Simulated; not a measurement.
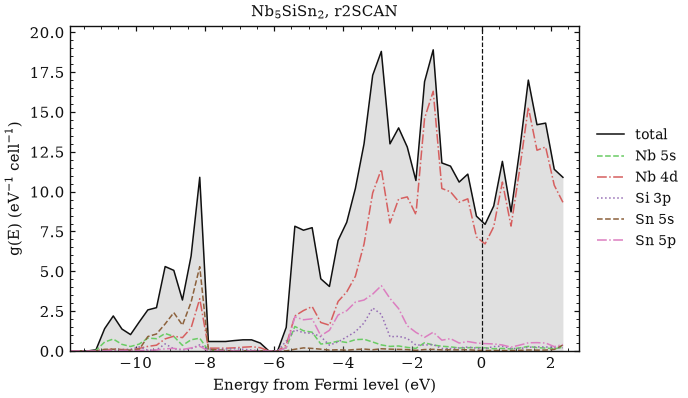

Density of states. Energies are counted from the Fermi level. The partial curves are projected on Löwdin-orthogonalised atomic shells.

The input:

```
crystal:
  lattice:
    - [0.0, 0.0, 5.191048]
    - [5.307362, -5.307362, 2.595524]
    - [5.307362, 5.307362, -2.595524]
  atoms:
    - { symbol: Sn, position: [0.668, 0.5, 0.836] }
    - { symbol: Sn, position: [0.168, 0.164, 0.5] }
    - { symbol: Sn, position: [0.332, 0.5, 0.164] }
    - { symbol: Sn, position: [0.832, 0.836, 0.5] }
    - { symbol: Si, position: [0.25, 0.0, 0.0] }
    - { symbol: Si, position: [0.75, 0.0, 0.0] }
    - { symbol: Nb, position: [0.75, 0.5, 0.5] }
    - { symbol: Nb, position: [0.25, 0.5, 0.5] }
    - { symbol: Nb, position: [0.2204, 0.852, 0.2928] }
    - { symbol: Nb, position: [0.0724, 0.7072, 0.852] }
    - { symbol: Nb, position: [0.7796, 0.148, 0.7072] }
    - { symbol: Nb, position: [0.9276, 0.2928, 0.148] }
    - { symbol: Nb, position: [0.2796, 0.2928, 0.852] }
    - { symbol: Nb, position: [0.4276, 0.852, 0.7072] }
    - { symbol: Nb, position: [0.7204, 0.7072, 0.148] }
    - { symbol: Nb, position: [0.5724, 0.148, 0.2928] }
  symmetry: { tolerance: 0.0003 }
kpoints:
  mp_grid: { grid: [7, 5, 5], shift: [0, 0, 0] }
magnetization:
  spin_polarized: false
scf:
  occupations: { method: fermi_dirac }
  lower_state_search: "off"
  max_iter: 200
hamiltonian:
  pseudopotentials: { kind: paw }
  xc: r2scan
basis:
  ecutwfc: 500
  fft_grid_basis: typed
output:
  forces: true
  stress: true
  eigenvalues: true
  bader: true
  populations: true
  elf: true
  write_potential: true
  volumetric_format: npy
  dos:
    e_range: [-12, 8]
    de: 0.05
    projected: { site_lists: { Nb: [Nb], Si: [Si], Sn: [Sn] } }
checkpoint:
  read: saved_state
```

Metal or insulator, and how many states lie at the Fermi level?

Answer. It is a metal. The density of states at the Fermi level is about 8.2 per eV and cell (mean within 0.25 eV), or 0.51 per atom.

What carries the states at the Fermi level?

Answer. By projected weight, the states within 0.3 eV of the Fermi level are Nb 4d (90 %).

The structure was built from a prototype or by substitution, so it need not be a known phase. The atoms aren't at rest in this cell (largest force 0.9 eV/Å), so the relaxed material can differ.

The run behind this (16 atoms in its input) took 4.1 min of wall time on one thread (processor not recorded). The program was a development build.
